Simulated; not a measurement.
# AlI (iodoaluminum) at revPBE/def2-TZVPPD (core potential)

What is the electronic atomisation energy of AlI (iodoaluminum) at revPBE/def2-TZVPPD (core potential)? 

The calculation is run with an electronic-structure code.

## Step 1: The system as given

The species is AlI (2 atoms), meant as a singlet with charge 0. SMILES: `[Al][I]`. Geometry: the measured bond length.

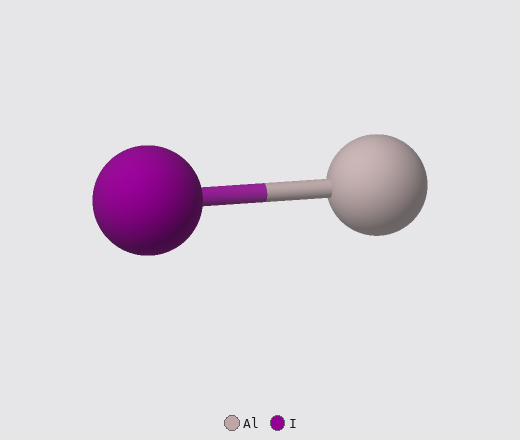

Viewed from a chosen angle; aluminium light grey, iodine purple.

## Step 2: The energy at revPBE/def2-TZVPPD (core potential)

Contents of run.yaml:

```yaml
crystal:
  periodic: [false, false, false]
  atoms:
    - symbol: Al
      position_ang: [0.000000, 0.000000, 0.000000]
    - symbol: I
      position_ang: [0.000000, 0.000000, 2.537102]
basis:
  gaussian:
    orbitals: def2-TZVPPD.json
hamiltonian:
  xc: {name: revPBE}
accuracy: high
output:
  orbitals: {seedname: orbitals}
```

The basis set def2-TZVPPD is read from a file made from the Basis Set Exchange's data (not shown).

Started as:

```sh
dft run run.yaml --threads 1 --pin off --max-ram 3480MiB --events-out events.jsonl --progress --plain --runs-dir runs
```

Log:

```text
Warning: RAYON_NUM_THREADS=1 ignored (pool sized by the plan → 1); use --threads N
Functional definition: revPBE
  name "revPBE"
  parameter kappa = 1.245
  parameter beta = 0.06672455060314922
  exchange = pbe_x(kappa = kappa, mu = beta*pi^2/3)
  correlation = pbe_c(beta = beta)
1577 factors; integrals over basis functions are off by at most 3.3e-9 eV
mean field evaluation 1: about -14698.5896 eV, gradient 1.0e1 eV
mean field evaluation 2: about -14697.7387 eV, gradient 1.9e1 eV
mean field evaluation 4: about -14698.9781 eV, gradient 1.4e0 eV
mean field evaluation 8: about -14698.9826 eV, gradient 5.7e-3 eV
mean field evaluation 16: about -14698.9826 eV, gradient 4.6e-6 eV
mean field -14698.98260596 eV, -540.1776474408 hartree, gradient 2.6e-8 eV, S^2 0.000000; 0 other end points of the search recorded, 0 dependent functions left out
reference -14698.98261023 eV, -540.1776475976 hartree; 19, 19 occupied and 88, 88 virtual orbitals, 1577 factors
Total energy: -14698.98261023 eV, -540.1776475976 hartree
```

Run time: 5.7 s. Hardware: 1 thread of Arm Neoverse V1, shared host; peak memory 0.22 GiB.

## Step 3: The Al atom at the same level

Contents of input.yaml:

```yaml
basis:
  gaussian:
    orbitals: def2-TZVPPD.json
crystal:
  periodic: [false, false, false]
  atoms:
    - {symbol: Al, position_ang: [0.000000, 0.000000, 0.000000]}
magnetization:
  spin_polarized: true
  initial_magnetization: 1
total_charge: 0
hamiltonian:
  xc: {name: revPBE}
accuracy: high
```

The basis set def2-TZVPPD is read from a file made from the Basis Set Exchange's data (not shown).

Run the same way, it converges to -242.31423 Eh (log not shown).

## Step 4: The I atom at the same level

Contents of job.yaml:

```yaml
crystal:
  periodic: [false, false, false]
  atoms:
    - {symbol: I, position_ang: [0.000000, 0.000000, 0.000000]}
basis:
  gaussian:
    orbitals: def2-TZVPPD.json
accuracy: high
magnetization:
  spin_polarized: true
  initial_magnetization: 1
hamiltonian:
  xc: {name: revPBE}
```

The basis set def2-TZVPPD is read from a file made from the Basis Set Exchange's data (not shown).

Run the same way, it converges to -297.72281 Eh (log not shown).

## Step 5: What came out

At revPBE/def2-TZVPPD (core potential):

| quantity | value |
| --- | --- |
| molecule: total energy | -540.17765 Eh |
| molecule: HOMO energy | -5.81 eV |
| molecule: LUMO energy | -2.56 eV |
| molecule: HOMO–LUMO gap | 3.24 eV |
| Al atom: total energy | -242.31423 Eh |
| Al atom: ⟨S²⟩ | 0.756 |
| I atom: total energy | -297.72281 Eh |
| I atom: ⟨S²⟩ | 0.753 |
| electronic atomisation energy | 3.826 eV |

In words: Taking the molecule apart into free atoms costs 3.83 eV (369 kJ/mol), before zero-point energy and without spin-orbit coupling.
